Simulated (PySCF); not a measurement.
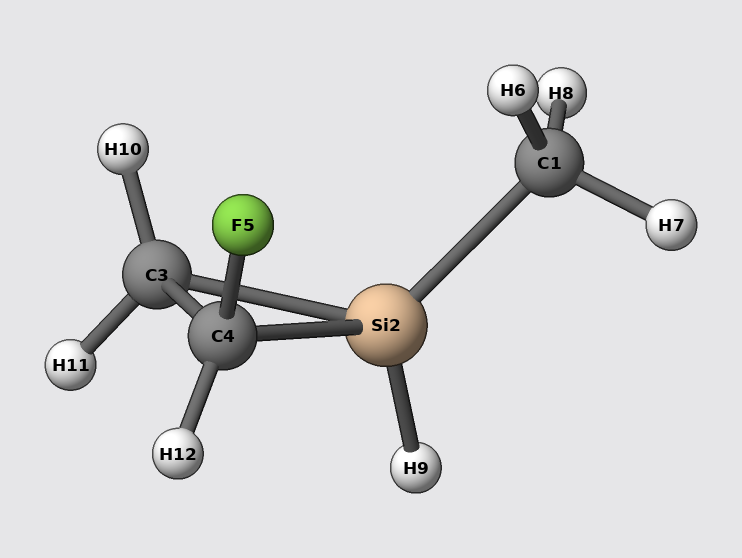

The questions are on isotropic NMR shieldings of the C atoms. Geometry: a frame of a GFN2-xTB molecular-dynamics simulation, not a minimum. Properties computed with GIAO PBE0/pcSseg-1 NMR shielding, non-relativistic, gas phase (PySCF 2.14.0).

Give the isotropic NMR shieldings of the C atoms atom by atom.

```tsv
atom	σ (ppm)
C1	202.6
C3	181.5
C4	114.3
```

The PBE0/pcSseg-1 NMR shielding run behind this (12 atoms in its input) took 27 s (wall time) on one thread (processor not recorded).
